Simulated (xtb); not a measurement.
**Al3P3H6 ((HAlPH)3 ring) at GFN0-xTB**

What is the energy change on altering one bond length of Al3P3H6 ((HAlPH)3 ring) at GFN0-xTB? 

The results are computed with xtb 6.7.1.

8 further runs of the same task are left out: 8 set aside as unsound or not needed.

**1. The molecule**

Al3P3H6 has 12 atoms, charge 0, and is taken as a singlet. The shape comes from GFN2-xTB, which is rough for such elements, and wasn't checked as a minimum.

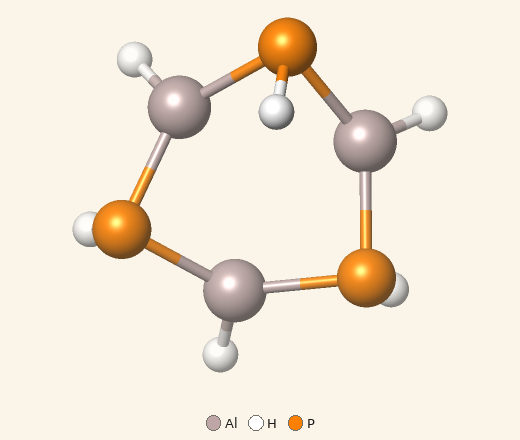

The structure, seen from a chosen angle (aluminium light grey, hydrogen white, phosphorus orange).

**2. Energy and gradient at GFN0-xTB**

File struc.xyz:

```xyz
12

Al    -0.620320     1.384430     1.150450
H     -2.032790     1.604960     1.774300
P     -0.077420     2.591120    -0.759740
Al    -0.125290     0.559150    -1.884110
H     -1.145350     0.358040    -3.042850
P      1.311040    -1.250130    -1.608330
Al     0.665380    -1.545220     0.601700
H      0.221160    -2.996570     0.954000
P      0.726100    -0.057510     2.382210
H      1.247750     2.128160    -0.418130
H      0.284970    -2.121040    -2.027600
H     -0.455230    -0.655380     2.878120
```

The run is started by

```
xtb struc.xyz --grad --chrg 0 --gfn 0 --json > run.log
```

Log:

```text
* xtb version 6.7.1
   ID    Z sym.   atoms
    1   13 Al     1, 4, 7
    2    1 H      2, 5, 8, 10-12
    3   15 P      3, 6, 9

           -------------------------------------------------
          |                Calculation Setup                |
           -------------------------------------------------

          program call               : xtb struc.xyz --grad --chrg 0 --gfn 0 --json
          coordinate file            : struc.xyz
          omp threads                :                     1

molecular fragmentation (1/2 indicates fragments):
111112222122
# atoms in fragment 1/2:     6     6
 fragment masses (1/2) :       87.96       91.95
CMA distance (Bohr)    :   5.541
constraining FC (au)   :  0.0500

           -------------------------------------------------
          |                 G F N 0 - x T B                 |
           -------------------------------------------------

      * Hamiltonian:
        H0-scaling (s, p, d)           2.000000    2.486800    2.270000
        zeta-weighting                 1.000000
      * Dispersion:
        s8                             2.850000
        a1                             0.800000
        a2                             4.600000
        s9                             0.000000
      * Repulsion:
        kExp                           1.500000
        rExp                           1.000000
      * Coulomb:
        alpha                          0.000000
        third order                    atomic
        anisotropic                    false
      * Polar bond correction:
        rad-shift                      0.053700
        strength                      -0.012900
        en-exp                         3.484700
        en-scale                       0.509700

          ...................................................
          :                      SETUP                      :
          :.................................................:
          :  # basis functions                  72          :
          :  # atomic orbitals                  66          :
          :  # shells                           30          :
          :  # electrons                        30          :
          :  electronic temp.          300.0000000     K    :
          :  accuracy                    1.0000000          :
          :  -> integral cutoff          0.2500000E+02      :
          :  -> integral neglect         0.1000000E-07      :
          ...................................................
  Checking positiv definite overlap ...  done.

         #    Occupation            Energy/Eh            Energy/eV
      -------------------------------------------------------------
         1        2.0000           -0.6284827             -17.1019
       ...           ...                  ...                  ...
         9        2.0000           -0.4776857             -12.9985
        10        2.0000           -0.4387770             -11.9397
        11        2.0000           -0.4171720             -11.3518
        12        2.0000           -0.4160444             -11.3211
        13        2.0000           -0.4028790             -10.9629
        14        2.0000           -0.3910998             -10.6424
        15        2.0000           -0.3868545             -10.5268 (HOMO)
        16                         -0.2968750              -8.0784 (LUMO)
        17                         -0.2554899              -6.9522
        18                         -0.2456073              -6.6833
        19                         -0.2433823              -6.6228
        20                         -0.1966721              -5.3517
       ...                                ...                  ...
        66                          3.4061547              92.6862
      -------------------------------------------------------------
                  HL-Gap            0.0899795 Eh            2.4485 eV
             Fermi-level            0.0000000 Eh            0.0000 eV

 EHT (total)                   0 d,  0 h,  0 min,  0.010 sec
 EHT setup                      ...        0 min,  0.000 sec (  1.059%)
 Coordination number            ...        0 min,  0.000 sec (  0.313%)
 EEQ model density              ...        0 min,  0.000 sec (  0.472%)
 D4 Dispersion                  ...        0 min,  0.000 sec (  1.352%)
 Integral evaluation            ...        0 min,  0.003 sec ( 32.481%)
 Cholesky factorization         ...        0 min,  0.000 sec (  1.015%)
 Zeroth order Hamiltonian       ...        0 min,  0.001 sec ( 11.725%)
 Gradient calculation           ...        0 min,  0.005 sec ( 49.757%)

         :::::::::::::::::::::::::::::::::::::::::::::::::::::
         ::                     SUMMARY                     ::
         :::::::::::::::::::::::::::::::::::::::::::::::::::::
         :: total energy             -14.620689704781 Eh    ::
         :: gradient norm              0.031435409098 Eh/a0 ::
         :: HOMO-LUMO gap              2.448467527296 eV    ::
         ::.................................................::
         :: H0 energy                -14.654320819114 Eh    ::
         :: repulsion energy           0.087386357582 Eh    ::
         :: electrostat energy        -0.048706296378 Eh    ::
         :: -> Gsolv                   0.000000000000 Eh    ::
         ::    -> Gsasa                0.000000000000 Eh    ::
         ::    -> Gshift               0.000000000000 Eh    ::
         :: dispersion energy         -0.005048946871 Eh    ::
         :: short-range corr.          0.000000000000 Eh    ::
         :: add. restraining           0.000000000000 Eh    ::
         :: total charge               0.000000000000 e     ::
         :::::::::::::::::::::::::::::::::::::::::::::::::::::

           -------------------------------------------------
          |                Property Printout                |
           -------------------------------------------------

    * Orbital Energies and Occupations

         #    Occupation            Energy/Eh            Energy/eV
      -------------------------------------------------------------
         1        2.0000           -0.6284827             -17.1019
       ...           ...                  ...                  ...
         3        2.0000           -0.6178539             -16.8127
         4        2.0000           -0.5214802             -14.1902
         5        2.0000           -0.5206147             -14.1666
         6        2.0000           -0.5200156             -14.1503
         7        2.0000           -0.4822130             -13.1217
         8        2.0000           -0.4795412             -13.0490
         9        2.0000           -0.4776857             -12.9985
        10        2.0000           -0.4387770             -11.9397
        11        2.0000           -0.4171720             -11.3518
        12        2.0000           -0.4160444             -11.3211
        13        2.0000           -0.4028790             -10.9629
        14        2.0000           -0.3910998             -10.6424
        15        2.0000           -0.3868545             -10.5268 (HOMO)
        16                         -0.2968750              -8.0784 (LUMO)
        17                         -0.2554899              -6.9522
        18                         -0.2456073              -6.6833
        19                         -0.2433823              -6.6228
        20                         -0.1966721              -5.3517
        21                         -0.1908832              -5.1942
        22                         -0.1854481              -5.0463
        23                         -0.1779008              -4.8409
        24                         -0.1722291              -4.6866
        25                         -0.1596729              -4.3449
        26                         -0.1392085              -3.7881
       ...                                ...                  ...
        66                          3.4061547              92.6862
      -------------------------------------------------------------
                  HL-Gap            0.0899795 Eh            2.4485 eV
             Fermi-level            0.0000000 Eh            0.0000 eV

     #   Z          covCN         q      C6AA      α(0)
     1  13          3.128     0.195   143.138    23.298
     2   1          0.878    -0.106     5.817     3.776
     3  15          2.751    -0.016   165.112    23.057
     4  13          3.041     0.198   143.057    23.291
     5   1          0.879    -0.107     5.822     3.777
     6  15          2.754    -0.019   165.241    23.065
     7  13          2.974     0.198   143.046    23.291
     8   1          0.879    -0.102     5.669     3.727
     9  15          2.753    -0.019   165.217    23.064
    10   1          0.974    -0.090     5.212     3.568
    11   1          0.976    -0.065     4.470     3.304
    12   1          0.976    -0.066     4.484     3.309

 Mol. C6AA /au·bohr⁶  :       7727.222076
 Mol. C8AA /au·bohr⁸  :     468573.639722
 Mol. α(0) /au        :        160.528546

Wiberg/Mayer (AO) data.
largest (>0.10) Wiberg bond orders for each atom

 ---------------------------------------------------------------------------
     #   Z sym  total        # sym  WBO       # sym  WBO       # sym  WBO
 ---------------------------------------------------------------------------
     1  13      3.442 --     9      0.999     3      0.973     2      0.846
                             4      0.245     7      0.219
     2   1      0.885 --     1      0.846
     3  15      3.047 --     4      0.980     1      0.973    10      0.827
                             6      0.113     9      0.102
     4  13      3.428 --     6      0.998     3      0.980     5      0.848
                             1      0.245     7      0.201
     5   1      0.888 --     4      0.848
     6  15      3.114 --     4      0.998     7      0.987    11      0.856
                             9      0.126     3      0.113
     7  13      3.392 --     9      0.988     6      0.987     8      0.855
                             1      0.219     4      0.201
     8   1      0.893 --     7      0.855
     9  15      3.102 --     1      0.999     7      0.988    12      0.850
                             6      0.126     3      0.102
    10   1      0.984 --     3      0.827
    11   1      0.985 --     6      0.856
    12   1      0.985 --     9      0.850
 ---------------------------------------------------------------------------

Topologies differ in total number of bonds
Writing topology from bond orders to xtbtopo.mol

 dipole moment from electron density (au)
     X       Y       Z
   1.0739   0.4054   0.0992  total (Debye):    2.928

           -------------------------------------------------
          | TOTAL ENERGY              -14.620689704781 Eh   |
          | GRADIENT NORM               0.031435409098 Eh/α |
          | HOMO-LUMO GAP               2.448467527296 eV   |
           -------------------------------------------------

------------------------------------------------------------------------
------------------------------------------------------------------------
 total:
 * wall-time:     0 d,  0 h,  0 min,  0.025 sec
 *  cpu-time:     0 d,  0 h,  0 min,  0.024 sec
 * ratio c/w:     0.994 speedup
 SCF:
 * wall-time:     0 d,  0 h,  0 min,  0.010 sec
 *  cpu-time:     0 d,  0 h,  0 min,  0.010 sec
 * ratio c/w:     0.996 speedup
```

Standard error:

```text
normal termination of xtb
```

It took 0.041 s on 1 thread of Arm Neoverse N1, shared host.

(Part 1 of 2 ends here.)
